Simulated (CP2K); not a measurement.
# UPBE/DZVP-MOLOPT-SR-GTH (core potential) run of triplet BI3

Aim: a single-point energy of triplet BI3. 

Program for the calculation: CP2K 2026.2.

## 1. Starting point

The species is BI3 (4 atoms), meant as a triplet with charge 0. SMILES of the parent species: `IB(I)I`. The shape is that of a PBE0-D4/def2-TZVP optimisation. That shape belongs to the parent species and isn't relaxed for this state.

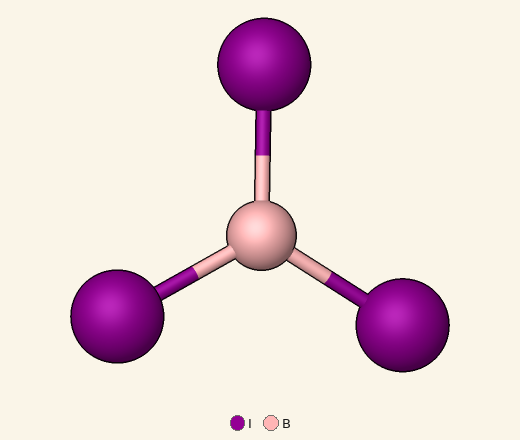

The structure, seen from a chosen angle (iodine purple, boron pink).

## 2. A single-point energy at UPBE/DZVP-MOLOPT-SR-GTH (core potential)

Input file molecule.xyz:

```xyz
4

I     -1.308500    -0.295200     1.615600
B      0.013900    -0.015100    -0.005100
I      1.876800    -1.006300    -0.030300
I     -0.526500     1.256300    -1.600500
```

Input file molecule.inp:

```
&FORCE_EVAL
    METHOD QUICKSTEP
    &DFT
        BASIS_SET_FILE_NAME BASIS_MOLOPT
        POTENTIAL_FILE_NAME GTH_POTENTIALS
        CHARGE 0
        MULTIPLICITY 3
        UKS T
        &QS
            METHOD GPW
            EPS_DEFAULT 1.0E-10
        &END QS
        &MGRID
            CUTOFF 400
            REL_CUTOFF 50
            NGRIDS 4
        &END MGRID
        &POISSON
            PERIODIC NONE
            POISSON_SOLVER MULTIPOLE
        &END POISSON
        &SCF
            SCF_GUESS ATOMIC
            EPS_SCF 1.0E-06
            MAX_SCF 40
            &OT ON
                MINIMIZER DIIS
                PRECONDITIONER FULL_ALL
            &END OT
            &OUTER_SCF
                EPS_SCF 1.0E-06
                MAX_SCF 8
            &END OUTER_SCF
        &END SCF
        &XC
            &XC_FUNCTIONAL PBE
            &END XC_FUNCTIONAL
        &END XC
        &PRINT
            &MOMENTS
                PERIODIC F
                REFERENCE COM
                MAX_MOMENT 1
            &END MOMENTS
            &MO_CUBES
                NLUMO 1
                NHOMO -1
                WRITE_CUBE F
            &END MO_CUBES
            &HIRSHFELD OFF
            &END HIRSHFELD
        &END PRINT
    &END DFT
    &SUBSYS
        &CELL
            ABC [angstrom] 10.2 9.3 10.2
            PERIODIC NONE
        &END CELL
        &TOPOLOGY
            COORD_FILE_NAME molecule.xyz
            COORD_FILE_FORMAT XYZ
            &CENTER_COORDINATES
            &END CENTER_COORDINATES
        &END TOPOLOGY
        &KIND I
            BASIS_SET DZVP-MOLOPT-SR-GTH-q7
            POTENTIAL GTH-PBE-q7
        &END KIND
        &KIND B
            BASIS_SET DZVP-MOLOPT-SR-GTH-q3
            POTENTIAL GTH-PBE-q3
        &END KIND
    &END SUBSYS
&END FORCE_EVAL

&GLOBAL
    PROJECT_NAME molecule
    RUN_TYPE ENERGY
    PRINT_LEVEL MEDIUM
&END GLOBAL
```

Command:

```console
$ OMP_NUM_THREADS=1 cp2k.psmp -i molecule.inp -o molecule.out
```

Standard output:

```text
CP2K| version string:                                       CP2K version 2026.2
[...]
 GLOBAL| Method name                                                        CP2K
[...]
 GLOBAL| Run type                                                         ENERGY
[...]
 DFT| Spin unrestricted (spin-polarized) Kohn-Sham calculation               UKS
 DFT| Multiplicity                                                             3
[...]
 DFT| Charge                                                                   0
[...]
 FUNCTIONAL| PBE:
 QS| Method:                                                                 GPW
[...]
 QS| Density cutoff [a.u.]:                                                200.0
[...]
 QS| Relative density cutoff [a.u.]:                                        25.0
[...]
                             - Atoms:                                          4
[...]
                             - Spherical basis functions:                     52
[...]
 Number of electrons:                                                         13
[...]
     1 OT DIIS     0.15E+00    3.0     0.07200040       -35.9430531646 -3.59E+01
[...]
     7 OT DIIS     0.15E+00    3.3     0.00000045       -37.1249603212 -6.53E-10
  *** SCF run converged in     7 steps ***
[...]
  Overlap energy of the core charge distribution:               0.00000018690338
  Self energy of the core charge distribution:                -80.10932182433804
  Core Hamiltonian energy:                                     16.80890679529864
  Hartree energy:                                              33.94973363069362
  Exchange-correlation energy:                                 -7.77427910971145
  Total energy:                                               -37.12496032115385
[...]
                     Mulliken Population Analysis
 #  Atom  Element  Kind  Atomic population (alpha,beta) Net charge  Spin moment
       1     I        1         3.650353     3.267002     0.082645     0.383350
       2     B        2         2.049491     1.203247    -0.252738     0.846243
       3     I        1         3.650079     3.264891     0.085030     0.385188
       4     I        1         3.650078     3.264859     0.085063     0.385219
 # Total charge and spin       13.000000    11.000000     0.000000     2.000000
[...]
  Dipole moment [Debye]
    X=  0.2216285E-01 Y=  0.5981625E-02 Z= -0.1453638E-01  Total=      0.0271713
[...]
 HOMO - LUMO gap [eV] :    0.397595
 ENERGY| Total FORCE_EVAL ( QS ) energy [hartree]            -37.124960321153850
[...]
```

It took 2.6 min on 1 thread of Arm Neoverse N1, shared host; peak memory 0.98 GiB.

## 3. What came out

Level: UPBE/DZVP-MOLOPT-SR-GTH (core potential).

```
                          quantity         value
                      total energy  -37.12496 Eh
                     dipole moment        0.03 D
HOMO energy (highest over α and β)      -3.01 eV
                              ⟨S²⟩         2.006
```
